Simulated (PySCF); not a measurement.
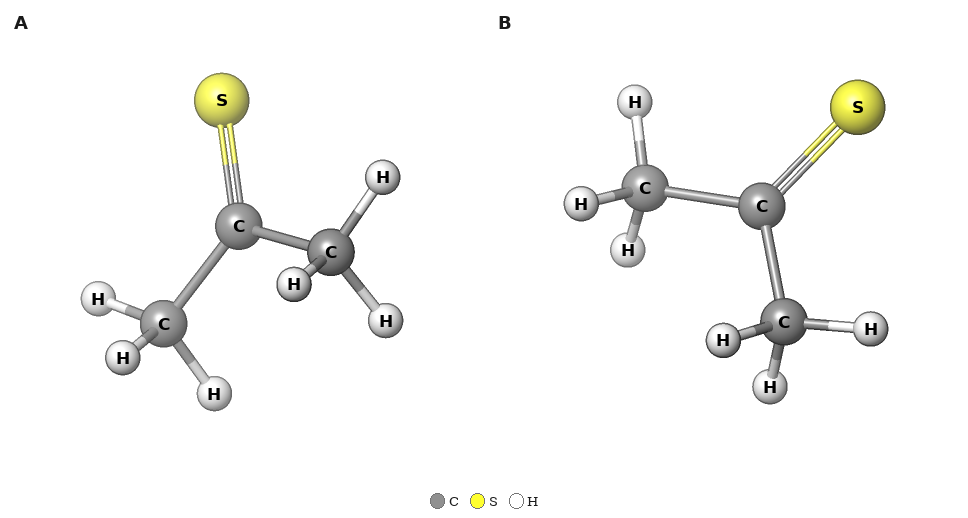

Depth is shown by fading: the farther an atom, the more it takes the colour of the background. The computed structure is the end point of a PBE0-D3(BJ)/def2-SVP optimisation. No frequency run is at hand to confirm it as a minimum.

Question: Can A be turned into B by a rotation alone?

Answer: Yes. They are the same structure, C3H6S (CC(C)=S), seen from two directions. With point group C2v it is achiral, so its mirror image would be the same too.

Cost: the PBE0-D3(BJ)/def2-SVP geometry optimisation behind this (10 atoms in its input) took 19 s on one thread (processor not recorded).
